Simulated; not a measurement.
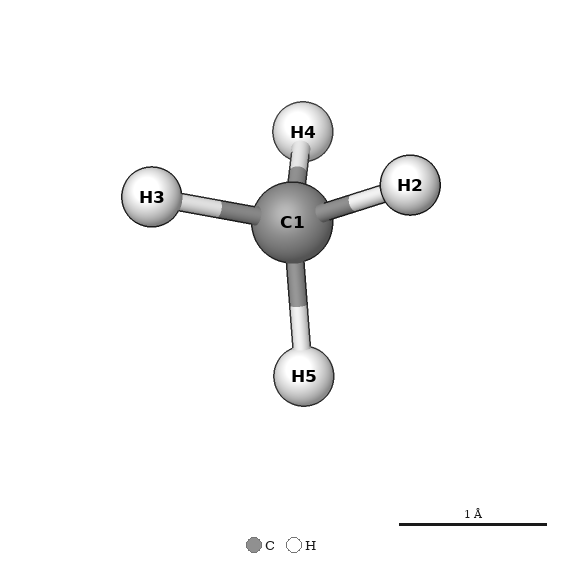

The view is orthographic, and the bar gives the scale. Computed geometry: PBE0-D4/def2-TZVP optimisation.

Give an XYZ file in the frame of the picture: x to the right, y up, z towards the viewer, origin at the mean of the atomic positions.

```xyz
5
CH4
C    0.00   0.00   0.00
H    0.81   0.26   0.69
H   -0.96   0.17   0.49
H    0.07   0.62  -0.89
H    0.08  -1.05  -0.28
```

Timing: the PBE0-D4/def2-TZVP relaxation behind this (5 atoms in its input) took 0.75 s on 4 threads of Arm Neoverse V1. The host was shared, so the time is rough. The program was a development build.
